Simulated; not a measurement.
# Quasiparticle gap of Cd4TeSe3 (ordered model alloy, started on the CdTe lattice) (Amm2), part 2 of 2

Wanted: the gap of Cd4TeSe3 (ordered model alloy, started on the CdTe lattice) (Amm2) with a many-body correction, and the time that it takes.

LDA, then G0W0 on it, plane waves, PAW. Known limits of the many-body steps: finite bands, screening cutoff and k mesh; no spin-orbit coupling in G0W0; d shells not analysed; folded zone; large ε∞ on the G0W0 mesh; screening cutoff under 40 eV in some runs.

So far. Step 2 (Bands along the symmetry lines): Over mesh and path the gap is 0.140 eV, in a supercell, where edges may be folded.

## (3) G0W0 on the 2×2×2 mesh

G0W0 replaces the xc potential by a self-energy built once from the orbitals of the start. Levels are corrected in the window of bands that the input names, at points of the mesh.

This step: G0W0 on LDA, plane waves, PAW; PAW set soft_1.

The input, input.yaml:

```yaml
crystal:
  lattice:
    - [-0.0005829558, 6.1043787908, -6.1118225616]
    - [6.1118225616, 6.1043787908, 0.0005829558]
    - [6.1112396058, 0.0, -6.1112396058]
  atoms:
    - { symbol: Cd, position: [0.0053083752, -0.0141643052, 0.004427965] }
    - { symbol: Cd, position: [0.0103522781, 0.5103522781, -0.0103522781] }
    - { symbol: Cd, position: [0.4858356948, 0.5053083752, 0.004427965] }
    - { symbol: Cd, position: [0.4986772361, -0.0013227639, 0.0013227639] }
    - { symbol: Cd, position: [0.0103522781, 0.5103522781, 0.4896477219] }
    - { symbol: Cd, position: [0.0053083752, -0.0141643052, 0.504427965] }
    - { symbol: Cd, position: [0.4986772361, -0.0013227639, 0.5013227639] }
    - { symbol: Cd, position: [0.4858356948, 0.5053083752, 0.504427965] }
    - { symbol: Te, position: [0.8742399268, 0.3742399268, 0.8757600732] }
    - { symbol: Se, position: [0.8724662471, 0.8776548558, 0.8749394486] }
    - { symbol: Se, position: [0.3754653861, 0.8754653861, 0.8745346139] }
    - { symbol: Se, position: [0.3776548558, 0.3724662471, 0.8749394486] }
    - { symbol: Se, position: [0.8724662471, 0.8776548558, 0.3749394486] }
    - { symbol: Te, position: [0.8742399268, 0.3742399268, 0.3757600732] }
    - { symbol: Se, position: [0.3776548558, 0.3724662471, 0.3749394486] }
    - { symbol: Se, position: [0.3754653861, 0.8754653861, 0.3745346139] }
kpoints:
  mp_grid: { grid: [2, 2, 2] }
hamiltonian:
  xc: lda
  pseudopotentials: { kind: paw, paw: { folder: soft_1 }, xc_functional: pbe }
scf:
  occupations: { method: fixed }
gw:
  n_empty_bands: 958
  ecut_chi: 95.0
  qp_bands: [v4, c4]
  qp_kpoints: band_edges
  screening: { model: contour_deformation }
```

Started as:

```console
dft run input.yaml --threads 4 --pin off --max-ram 17510MiB --backend cpu --events-out ev --progress --plain --runs-dir out
```

Numbers of over 12 decimals in the logs are rounded to 6 here.

The program printed:

```text
[...]
Crystal: 16 atoms, lattice volume = 456.051 Å³
Basis set: ecut = 420 eV, 8873 PW (Γ)
Bands: 173, of which v1, the nominal top of the filled ones, is band 144 counted from 1 (143 counted from 0)
Symmetry: 8 space group operations
[...]
k-points: 5 of 8
[...]
SCF iter   1: F=—  HF=-110909.328233 eV  |F-HF|=—  |Δ(HF+E_count)|=         —  Δρ=4.28e-2  dr2=1.19e1  ethr=3.10e-3  ⟨swp⟩=5.0  Hψ=2620  notcnv=0  defer=128
[...]
SCF iter  10: F=-110904.969966 eV  HF=-110904.969966 eV  |F-HF|=1.33e-8  |Δ(HF+E_count)|=  5.38e-10  Δρ=2.16e-6  dr2=2.62e-8  ethr=3.47e-11  ⟨swp⟩=14.4  Hψ=5064  notcnv=0
SCF 1 converged in 10 iterations: F = -110904.969966 eV  dr2 = 2.62e-8
[...]
NSCF: frozen V_eff on 5 k-points
G₀W₀ screening: q 1/5
[... further progress lines ...]
[...]
SCF converged after 10 iterations
Free energy (F): -110904.969966 eV
[...]
Internal energy: -110904.969966 eV  (E = F + TS)
E sigma→0 (E₀):  -110904.969966 eV
Fermi energy:    7.783225 eV
[...]
--- Band table (eV; the first three rows and the last of 5) ---
  k-point 0: bands = [... 140 lower, 7.0180, 7.6209, 7.6531, 7.7832, 7.8996, 9.4139, 9.4427, 9.7353, ... 25 higher]
  k-point 1: bands = [... 140 lower, 7.1947, 7.1947, 7.2079, 7.2079, 9.5682, 9.5682, 10.8314, 10.8314, ... 25 higher]
  k-point 2: bands = [... 140 lower, 6.9096, 6.9135, 7.3625, 7.5278, 9.3972, 9.7988, 10.7864, 10.8011, ... 25 higher]
  k-point 4: bands = [... 140 lower, 6.5341, 6.6505, 6.9581, 7.2504, 10.5108, 10.6420, 10.9025, 10.9351, ... 25 higher]
--- G₀W₀: contour deformation, 9 samples at zero and on the imaginary axis and 2 off it, 8 q-points, 958 empty bands' worth ---
  eigenvalues of the whole cell's RPA ε∞ on this k-mesh (on a slab, of 1 + 4πα/V) = 288.1547, 379.0800, 2535.1767; static W/v taken at q = 0 is 0.001091
  gw.qp_kpoints: band_edges: 5 of 5 stored k-points solved, in 1 pass; an edge of the gap read off the rows below is read off those points alone
    ik  band        ε_KS         Σx   Σc(E_QP)       V_xc       Z   E_QP_lin       E_QP  E_QP is
     0   141      7.0180   -18.0166     1.9402   -15.8246  0.7208     6.7665     6.7662  root
     0   142      7.6209   -19.4150     1.8968   -17.3263  0.7245     7.4303     7.4290  root
     0   143      7.6531   -19.3408     1.8638   -17.2920  0.7249     7.4696     7.4682  root
     0   144      7.7832   -18.8475     1.7724   -16.8809  0.7268     7.5897     7.5891  root
     0   145      7.8996    -9.1977    -3.7932   -13.4878  0.7489     8.4043     8.3964  root
     0   146      9.4139    -8.3992    -4.0197   -12.8978  0.7470     9.9003     9.8927  root
     0   147      9.4427    -8.4079    -4.0119   -12.8946  0.7471     9.9248     9.9175  root
     0   148      9.7353    -8.0388    -4.0454   -12.5398  0.7473    10.1972    10.1909  root
     1   141      7.1947   -18.7387     1.9653   -16.5443  0.7221     6.9661     6.9655  root
     1   142      7.1947   -18.7387     1.9653   -16.5443  0.7221     6.9661     6.9655  root
     1   143      7.2079   -18.7598     1.9711   -16.5600  0.7217     6.9800     6.9793  root
     1   144      7.2079   -18.7598     1.9711   -16.5600  0.7217     6.9800     6.9793  root
     1   145      9.5682    -8.9475    -3.9781   -13.4079  0.7429    10.0583    10.0505  root
     1   146      9.5682    -8.9475    -3.9781   -13.4079  0.7429    10.0583    10.0505  root
     1   147     10.8314    -7.7533    -4.0920   -12.2442  0.7428    11.2346    11.2302  root
     1   148     10.8314    -7.7533    -4.0920   -12.2442  0.7428    11.2346    11.2302  root
     2   141      6.9096   -19.4472     2.1771   -17.0342  0.7172     6.6744     6.6738  root
     2   142      6.9135   -19.4420     2.1767   -17.0297  0.7168     6.6786     6.6779  root
     2   143      7.3625   -18.6699     1.8987   -16.5514  0.7229     7.1443     7.1427  root
     2   144      7.5278   -18.0897     1.7589   -16.1093  0.7254     7.3081     7.3063  root
     2   145      9.3972    -8.9187    -3.9510   -13.3461  0.7428     9.8808     9.8736  root
     2   146      9.7988    -8.9424    -4.0110   -13.4389  0.7433    10.2922    10.2843  root
     2   147     10.7864    -7.6773    -4.1279   -12.2121  0.7419    11.1978    11.1934  root
     2   148     10.8011    -8.2553    -4.1524   -12.8558  0.7395    11.2555    11.2491  root
     3   141      6.8196   -18.0815     1.9984   -15.8278  0.7200     6.5649     6.5643  root
     3   142      6.8196   -18.0815     1.9984   -15.8278  0.7200     6.5649     6.5643  root
     3   143      6.8964   -18.0874     2.0146   -15.8139  0.7191     6.6378     6.6375  root
     3   144      6.8964   -18.0874     2.0146   -15.8139  0.7191     6.6378     6.6375  root
     3   145     10.5501    -9.0905    -4.0621   -13.6177  0.7360    11.0220    11.0152  root
     3   146     10.5501    -9.0905    -4.0621   -13.6177  0.7360    11.0220    11.0152  root
     3   147     10.9655    -8.6891    -4.3355   -13.5484  0.7337    11.5003    11.4893  root
     3   148     10.9655    -8.6891    -4.3355   -13.5484  0.7337    11.5003    11.4893  root
     4   141      6.5341   -18.9384     2.2630   -16.4126  0.7134     6.2717     6.2714  root
     4   142      6.6505   -17.7007     2.0244   -15.4054  0.7170     6.3794     6.3797  root
     4   143      6.9581   -18.0398     1.9510   -15.8360  0.7205     6.7055     6.7053  root
     4   144      7.2504   -17.3494     1.7570   -15.3438  0.7234     7.0032     7.0018  root
     4   145     10.5108    -9.0194    -4.0513   -13.5279  0.7354    10.9741    10.9680  root
     4   146     10.6420    -9.0387    -4.0678   -13.5684  0.7367    11.1104    11.1040  root
     4   147     10.9025    -8.9337    -4.3742   -13.8554  0.7328    11.4631    11.4501  root
     4   148     10.9351    -8.8856    -4.3672   -13.7954  0.7337    11.4903    11.4776  root
```

It took 20 min on 4 threads of Arm Neoverse V1, shared host; peak memory 9.6 GiB; 77 min of CPU time.

Numbers from this step:

| Property | Result |
| --- | --- |
| bands summed | 1102 |
| RPA ε∞ on this mesh (eigenvalues) | 288.2, 379.1, 2535 |
| plane waves in the screening matrix | 941 |
| q-points in the mesh | 8 |
| G0W0 gap over the corrected points | 0.8073 eV |
| k of the valence top | 0, 0, 0 |
| k of the conduction bottom | 0, 0, 0 |
| starting gap on the mesh | 0.1163 eV |
| Z at the valence top | 0.7268 |
| Z at the conduction bottom | 0.7489 |
| least direct G0W0 gap over the corrected points | 0.8073 eV |

Over all 5 irreducible mesh points the G0W0 gap is 0.807 eV, in a supercell, where edges may be folded. The LDA gap of this run on the mesh is 0.116 eV. The two states that bound the G0W0 gap lie that far apart at the start, so the correction of the gap is 0.807 − 0.116 = +0.691 eV. The start of this run differs from the step before in mesh (4×4×4 and 2×2×2) and occupations.

Labels follow the order of the start: v1 is the top filled band, c1 the lowest empty one; levels that stay degenerate share a row, the window can cut a multiplet, doubted levels are not marked in this list, bands outside the window were not corrected, and the list may be a part of the corrected levels. Levels before and after the correction, in eV, zero at the valence-band top of each column:

|  | conduction bottom | valence top |
| --- | --- | --- |
| Kohn-Sham | 0.12 | 0.00 |
| G0W0 | 0.81 | 0.00 |

|  | level | occupation | energy (eV) |
| --- | --- | --- | --- |
| Kohn-Sham | Γ v4 | 2 | -0.765 |
| Kohn-Sham | Γ v3 | 2 | -0.162 |
| Kohn-Sham | Γ v2 | 2 | -0.130 |
| Kohn-Sham | Γ v1 | 2 | 0.000 |
| Kohn-Sham | Γ c1 | 0 | 0.116 |
| Kohn-Sham | Γ c2 | 0 | 1.631 |
| Kohn-Sham | Γ c3 | 0 | 1.659 |
| Kohn-Sham | Γ c4 | 0 | 1.952 |
| G0W0 | Γ v4 | 2 | -0.823 |
| G0W0 | Γ v3 | 2 | -0.160 |
| G0W0 | Γ v2 | 2 | -0.121 |
| G0W0 | Γ v1 | 2 | 0.000 |
| G0W0 | Γ c1 | 0 | 0.807 |
| G0W0 | Γ c2 | 0 | 2.304 |
| G0W0 | Γ c3 | 0 | 2.328 |
| G0W0 | Γ c4 | 0 | 2.602 |

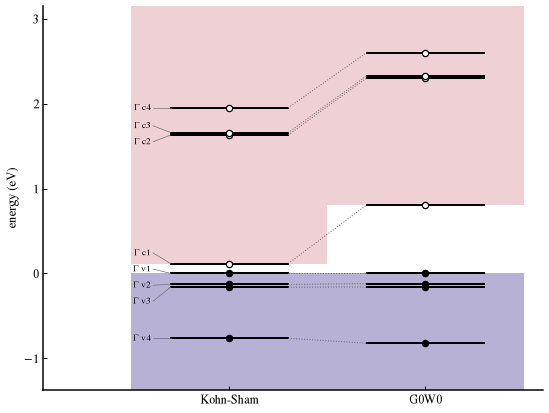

Levels before and after the correction. Shaded: valence and conduction bands. Filled marks are occupied levels, open marks empty ones.

The parts of the quasiparticle energy for the two states that bound the G0W0 gap, in eV on the run's own scale (QP = start + Σx + Σc − Vxc, with Σc at the quasiparticle energy):

```
             edge  k  band  start       Σx      Σc      Vxc      Z     QP
      valence top  Γ   144  7.783  −18.848   1.772  −16.881  0.727  7.589
conduction bottom  Γ   145  7.900   −9.198  −3.793  −13.488  0.749  8.396
```

## (4) Side by side

Each gap is the least one over the points named; times are wall times on shared hosts, not benchmarks. A G0W0 time includes the run's own self-consistent start. Rows marked * are further runs, not shown as steps, whose inputs differ from the G0W0 step on the same start in the columns given; solver thresholds can differ too.

```
    level   mesh       files, cutoff  bands summed, screening                         points  gap (eV)  valence top  conduction bottom  least direct gap (eV)     time
      LDA  4×4×4  soft_1 PAW, 420 eV                        -                  mesh and path     0.140            Γ                  Γ                  0.140    2 min
G0W0@LDA*  2×2×2  soft_1 PAW, 420 eV               386, 38 eV  all 5 irreducible mesh points     0.705            Γ                  Γ                  0.705  2.5 min
 G0W0@LDA  2×2×2  soft_1 PAW, 420 eV              1102, 95 eV  all 5 irreducible mesh points     0.807            Γ                  Γ                  0.807   20 min
```

## (5) Outcome

```yaml
lda_gap_over_mesh_and_path: 0.140 eV, in a supercell, where edges may be folded
g0w0_lda_gap_over_all_5_irreducible_mesh_points: 0.807 eV, in a supercell, where edges may be folded
gw_settings: 2×2×2 mesh, 958 empty bands, screening to 95 eV, PAW set soft_1 files
known_limits: finite bands, screening cutoff and k mesh; no spin-orbit coupling in G0W0; d shells not analysed; folded zone; large ε∞ on the G0W0 mesh; screening cutoff under 40 eV in some runs
```

In words: Over all 5 irreducible mesh points the G0W0 gap is 0.807 eV, in a supercell, where edges may be folded. The LDA gap of this run on the mesh is 0.116 eV. The two states that bound the G0W0 gap lie that far apart at the start, so the correction of the gap is 0.807 − 0.116 = +0.691 eV. The valence state moves by 7.589 − 7.783 = −0.194 eV and the conduction state by 8.396 − 7.900 = +0.496 eV, on the run's own scale; with 386 bands the edge states move by +0.288 and +0.877 eV, so the split between the edges depends on the bands and cutoff. No level off the mesh was corrected, so the G0W0 gap over the whole zone is not known from these runs. From 386 bands and 38 eV to 1102 bands and 95 eV the gap moves by 0.807 − 0.705 = +0.102 eV; bands and screening cutoff rise together, so their parts are not told apart. Two runs can't test a law of convergence, so the limit is not known. The G0W0 runs are scalar-relativistic; no run with spin-orbit coupling is shown, so its effect in this cell, which holds Te, is not known. One-shot GW is known to converge slowly in bands for compounds with shallow d shells. The cell holds Cd; the filling of the d shell and its place against the gap were not analysed here. The cell of 16 atoms is not primitive: within 0.02 Å a cell of 8 atoms repeats. Its zone is folded, so k points refer to this cell and don't show whether the crystal's gap is direct. The largest eigenvalue of the RPA ε∞ is large: 2535 in G0W0@LDA (2×2×2, 1102 bands) and 2596 in G0W0@LDA (2×2×2, 386 bands). A coarse mesh can overstate it where a direct gap is narrow; the runs shown don't test that. No pair of G0W0 runs that differ in the mesh alone is shown (2×2×2 is a supercell whose nearest images lie 17 Å apart), so the error from the mesh is not known here. G0W0 is shown with one set of atomic data (soft_1 PAW), so the error from the files is not known here. A screening cutoff under 40 eV is crude: G0W0@LDA with 386 bands at 38 eV. Failed or unusable runs on LDA in this series, left out of the table: LDA+SOC (4×4×4 mesh, soft_1 PAW files, 420 eV) reached its time limit after 5.2 min.

[Paths, hosts, dates, memory and timing lines, banners, echoed tables and standing remarks are left out of the program output.]

[Logs are printed without paths, hosts, clocks, repeated set-up lines and the standing remarks that a program may print on its own settings, such as how far it seeks lower states.]

[Runs of the session that timed out or met a known fault of the program may be left out.]

[Cells called generated may have been cut or substituted from an entry of the Crystallography Open Database or the Materials Project.]

[Hosts, paths, dates, database ids (printed as entryN), source tags and the programs' standing remarks are cut or masked in the printed files.]

[Where an RPA ε∞ is given, it is that of the G0W0 mesh and is not shown converged in it. Names of k-points follow the symmetry that the program found, which can be lower than the space group named. Band edges on a path are those of the sampled points; other points can move an edge, and change direct to indirect where valleys lie close.]

[Hybrid gaps are those of their k-mesh and are not shown converged in it.]
